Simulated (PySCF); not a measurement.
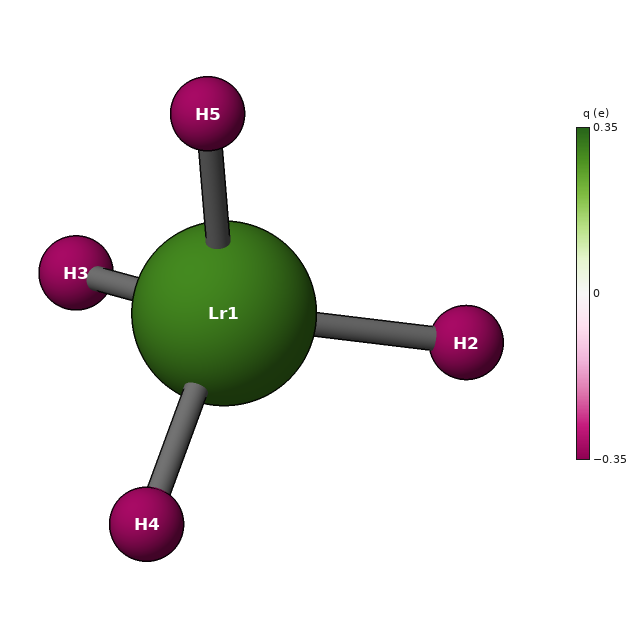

Atoms are coloured by their Mulliken charges. The species has charge −1 and is a spin singlet. The geometry was computed by an optimisation with PBE0/RSC97/def2-TZVP with core potentials. Level of theory: RKS-based PBE0, Lr Stuttgart RSC 1997 with ECP60, H def2-TZVP; scalar-relativistic core potentials; density fitting (PySCF 2.14.0).

Give the Mulliken charges atom by atom.

```json
{"atom": "Lr1", "value (e)": "0.30"}
{"atom": "H2", "value (e)": "−0.32"}
{"atom": "H3", "value (e)": "−0.32"}
{"atom": "H4", "value (e)": "−0.32"}
{"atom": "H5", "value (e)": "−0.32"}
```

Mulliken values depend strongly on the basis set and can even reverse the polarity of a bond. The search tried a few shapes and spins; others may lie lower.

The PySCF run behind this (5 atoms in its input) took 21 s of wall time on 4 threads (processor not recorded).
